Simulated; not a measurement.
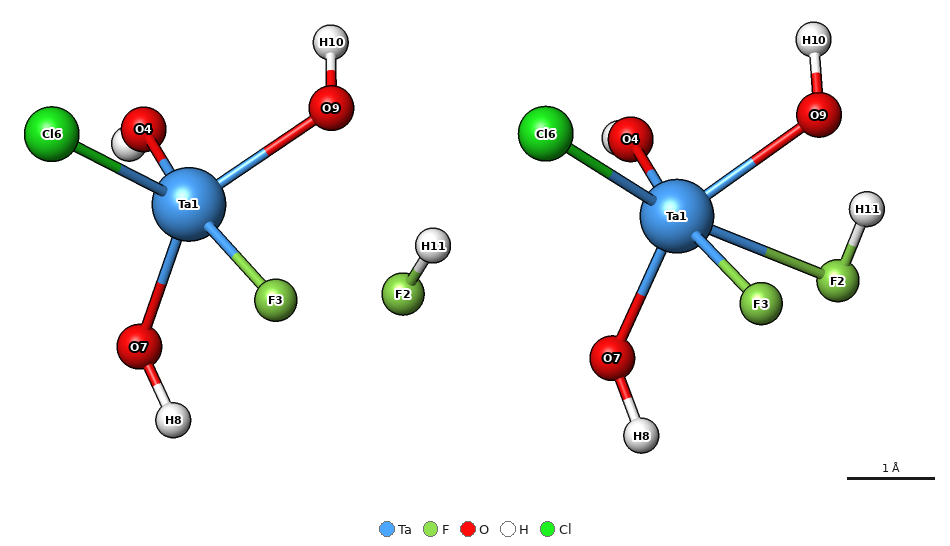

Two geometries of TaH4O3ClF2, drawn at one scale. One is the start of a relaxation, the other its converged end. A ball-and-stick model, seen at a tilt.

Computed with RKS PBE0-D4/def2-SVP. Set-up: no spin polarisation; force threshold 0.03 eV/Å; at most 50 steps.

**Which one is relaxed?**

The right one is the relaxed one. The run was meant to prepare an end point of a later path (reaction) calculation, from a guessed geometry; whether the relaxed structure still is that end point isn't judged here. After 9 accepted moves (10 points after the start) the energy has fallen by 5.09 kcal/mol. Largest force component: 0.92 eV/Å at the start, 0.028 eV/Å at the end. The line search rejected the trial step at point 6 of the run, counted from 0. An H atom moves most after the best rigid fit: 0.63 Å. By element the largest moves are H 0.63 Å, F 0.55 Å, Cl 0.24 Å, Ta 0.23 Å, O 0.20 Å. Among the contacts that change: F–Ta 3.126 → 2.367 Å, H–Ta 3.013 → 2.345 Å, F–H 0.928 → 0.991 Å, O–Ta 1.986 → 2.016 Å. New bonds form, among them: F–Ta (3.13 → 2.37 Å). Among the angles between lasting bonds that change: O–Ta–O 137.5° → 146.4°, Ta–O–H 142.1° → 150.9°, Ta–O–H 122.6° → 128.8°.

Limits of the set-up: the start holds two separate molecules, 2.2 Å apart at their closest, whose relative position is a soft coordinate.

The PBE0-D4/def2-SVP relaxation behind this (11 atoms in its input) took 34 s of wall time on 4 threads of Arm Neoverse V2, with a peak memory of 0.43 GiB. The command was `dft run input.yaml --threads 4 --pin off --max-ram 5120MiB --backend cpu --events-out ev --progress --plain --runs-dir out`. The host was shared, and the program was a development build.
